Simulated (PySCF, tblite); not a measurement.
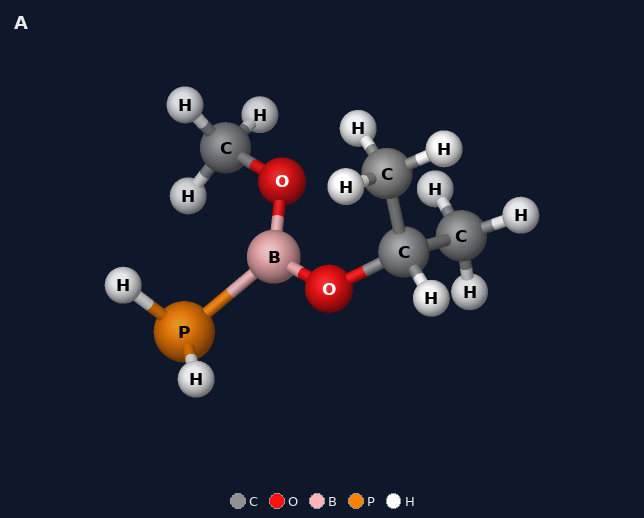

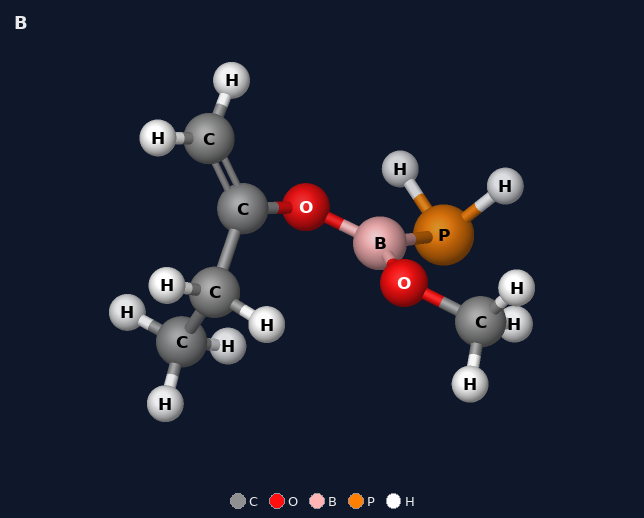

Two related species, optimised with GFN2-xTB; properties computed with PySCF 2.14.0. Both: charge 0, singlet.

### What are A and B?

A is C4H12BO2P (COB(P)OC(C)C), B is C5H12BO2P (C=C(CC)OB(P)OC).

Compare them. With PBE0/pcSseg-1: dipole moment (D), HOMO–LUMO gap (eV), HOMO energy (Kohn–Sham orbital) (eV), shielding of P (ppm), Hirshfeld charge of P (e), IAO charge of P (e). With GFN2-xTB: mean P–B length (Å), mean P–H length (Å).

```csv
quantity,A,B
dipole moment (D),2.26,2.03
HOMO–LUMO gap (eV),7.77,7.20
HOMO energy (Kohn–Sham orbital) (eV),−6.95,−6.98
shielding of P (ppm),588.8,591.3
Hirshfeld charge of P (e),−0.04,−0.03
IAO charge of P (e),−0.01,0.00
mean P–B length (Å),1.942,1.940
mean P–H length (Å),1.381,1.381
```

Each is one conformer, and GFN2-xTB frequency runs at these geometries show minima.

The geometry is semi-empirical. Around B, P such bond lengths and angles can be off by a tenth of an ångström or more and by several degrees, and values that hang on the shape move with them.

Wall times with 20 to 21 atoms in the input: PBE0/pcSseg-1 NMR shielding in PySCF (2 runs), 74 to 89 s each. They ran on one thread of Arm Neoverse N1. Each time covers all that its run computed. The hosts were shared, so the times are rough.
